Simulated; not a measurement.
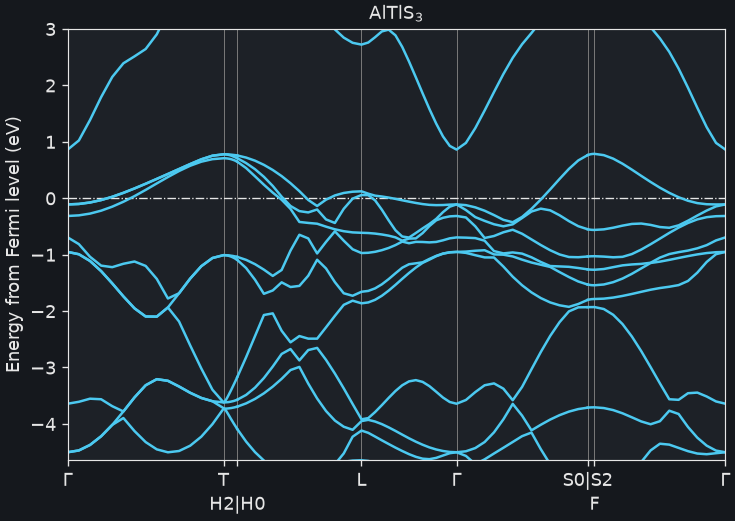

Band structure. Energies are counted from the Fermi level.

System: AlTlS₃, space group R-3m, 5 atoms in the cell.

```yaml
crystal:
  lattice:
    - [3.27829, 1.89272, 2.90163]
    - [-3.27829, 1.89272, 2.90163]
    - [0.00000, -3.78544, 2.90163]
  atoms:
    - { symbol: Al, position: [0.50000, 0.50000, 0.50000] }
    - { symbol: Tl, position: [0.00000, 0.00000, 0.00000] }
    - { symbol: S, position: [0.50000, 0.50000, 0.00000] }
    - { symbol: S, position: [0.00000, 0.50000, 0.50000] }
    - { symbol: S, position: [0.50000, 0.00000, 0.50000] }
```

Level of theory: DFT PBE, scalar-relativistic, plane waves, PAW, no spin polarisation, 12×12×12 k mesh, 420 eV cutoff, Gaussian smearing of 0.1 eV.

**Metal, semiconductor or insulator?**

A metal: 3 bands cross the Fermi level along this path.

**Which levels at T lie nearest to the Fermi level?**

At T the nearest levels lie 1.01 eV below and 0.71 eV above the Fermi level.

The structure is an invented one, so it need not be a known or stable phase. Spin-orbit coupling is left out, which matters for Tl.

Run time: the PBE single point behind this (5 atoms in its input) needed 1.9 min of wall time on one thread of Arm Neoverse V1, with a peak memory of 0.83 GiB. The command was `dft run input.yaml --threads 1 --pin off --max-ram 2560MiB --backend cpu --events-out ev --progress --plain --runs-dir out`. The host was shared with other jobs. The program was a development build.
